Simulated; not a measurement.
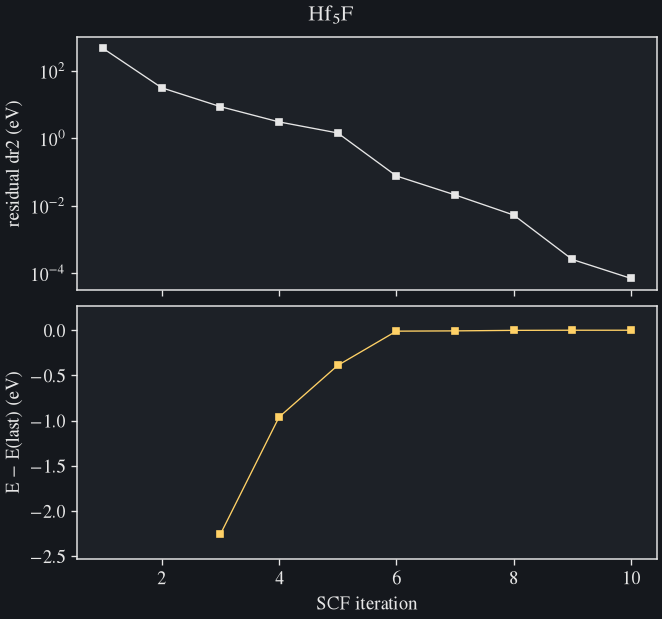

The plot shows the SCF iterations of a calculation: density residual dr2, Harris–Foulkes energy less its last value. The first two energies lie far off the scale and aren't drawn.

Hf5F (6 atoms in the cell), run with an electronic-structure code.

```
crystal:
  lattice:
    - [5.2830073393, 0.0, 0.0]
    - [0.0, 5.2830073393, 0.0]
    - [0.0, 0.0, 5.2830073393]
  atoms:
    - { symbol: Hf, position: [0.2726499992, 0.2726499992, 0.2726499992] }
    - { symbol: Hf, position: [0.7273500008, 0.7273500008, 0.2726499992] }
    - { symbol: Hf, position: [0.7273500008, 0.2726499992, 0.7273500008] }
    - { symbol: Hf, position: [0.2726499992, 0.7273500008, 0.7273500008] }
    - { symbol: Hf, position: [0.0, 0.0, 0.0] }
    - { symbol: F, position: [0.5, 0.5, 0.5] }
kpoints:
  mp_grid: { grid: [12, 12, 12] }
hamiltonian:
  xc: pbe
  pseudopotentials: { kind: paw, source: dft }
scf:
  occupations: { method: gaussian, width: 0.1 }
  n_extra_bands: 4
output:
  forces: true
  eigenvalues: true
  stress: true
```

Run as:
```bash
dft run input.yaml --threads 1 --pin off --max-ram 2560MiB --backend cpu --events-out ev --progress --plain --runs-dir out
```

Did the calculation converge?

It was still iterating, at step 10, when the time limit ended it. The residual is still falling at the last step (down to 7 × 10⁻⁵).

What is the residual at the start and at the end?

It starts near 500 and ends near 7 × 10⁻⁵ eV.

Run time: the run behind this (6 atoms in its input) was stopped at its time limit after 6.8 min of wall time on one thread of Arm Neoverse V1, with a peak memory of 2.3 GiB. The host was shared, so the time is rough. The program was a development build.
